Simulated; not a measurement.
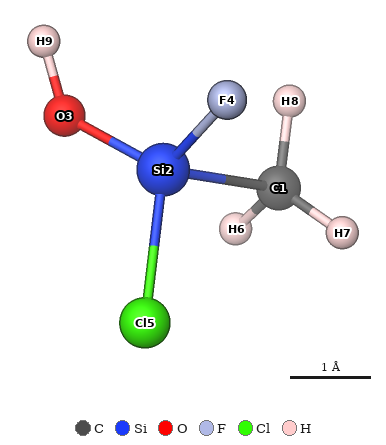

Figure 1. The input geometry (ball-and-stick view, seen at a tilt; atoms are numbered from 1 in the order of the input).

**Run report: CH$_{4}$ClFOSi (charge +1), single-point calculation**

- system: CH$_{4}$ClFOSi, charge +1, multiplicity 2
- method: PBE/def2-SVP, UKS

The geometry was optimised with PBE0/def2-SVP.

### Input file
```yaml
crystal:
  periodic: [false, false, false]
  atoms:
    - {symbol: C, position_ang: [-1.194163, -0.185119, 0.480215]}
    - {symbol: Si, position_ang: [0.745067, 0.393836, -0.109489]}
    - {symbol: O, position_ang: [1.084987, -0.572675, -1.332115]}
    - {symbol: F, position_ang: [1.543064, 0.185579, 1.241584]}
    - {symbol: Cl, position_ang: [0.343675, 2.282065, -0.596489]}
    - {symbol: H, position_ang: [-1.773465, -0.163730, -0.451653]}
    - {symbol: H, position_ang: [-1.449947, 0.556277, 1.248467]}
    - {symbol: H, position_ang: [-0.839216, -1.168493, 0.831750]}
    - {symbol: H, position_ang: [1.628699, -1.374239, -1.329470]}
basis:
  gaussian:
    orbitals: def2-SVP
total_charge: 1
magnetization:
  spin_polarized: true
  initial_magnetization: 1
hamiltonian:
  xc: {name: PBE}
```

Run as:
```bash
dft run molecule.yaml --threads 1 --pin off --max-ram 3480MiB --events-out events.jsonl --progress --plain --runs-dir runs
```

### The program's output
```
Functional definition: PBE
  name "PBE"
  parameter kappa = 0.804
  parameter beta = 0.06672455060314922
  exchange = pbe_x(kappa = kappa, mu = beta*pi^2/3)
  correlation = pbe_c(beta = beta)
1072 factors; their error is unknown
mean field evaluation 1: about -26209.7558 eV, gradient 7.5e1 eV
mean field evaluation 2: about -26095.0652 eV, gradient 1.6e2 eV
mean field evaluation 4: about -26229.1061 eV, gradient 3.4e1 eV
mean field evaluation 8: about -26234.3292 eV, gradient 3.8e-1 eV
mean field evaluation 16: about -26234.2655 eV, gradient 1.7e-3 eV
mean field -26234.26547671 eV, -964.0914740454 hartree, gradient 3.8e-5 eV, S^2 0.752176; 2 other end points of the search recorded, 0 dependent functions left out
reference -26234.26550635 eV, -964.0914751344 hartree; 29, 28 occupied and 69, 70 virtual orbitals, 1072 factors
Total energy: -26234.26550635 eV, -964.0914751344 hartree
```

### Key numbers

- outcome: converged
- total energy: −964.091475 hartree
- basis functions: 98
- ⟨S²⟩: 0.752
- SCF solution under orbital rotations: stable
- hardware: 1 thread of Intel Xeon @ 2.50GHz (Skylake/Cascade Lake), 32 GiB of memory available, shared host
- wall time: 5.4 s
- peak memory: 0.17 GiB
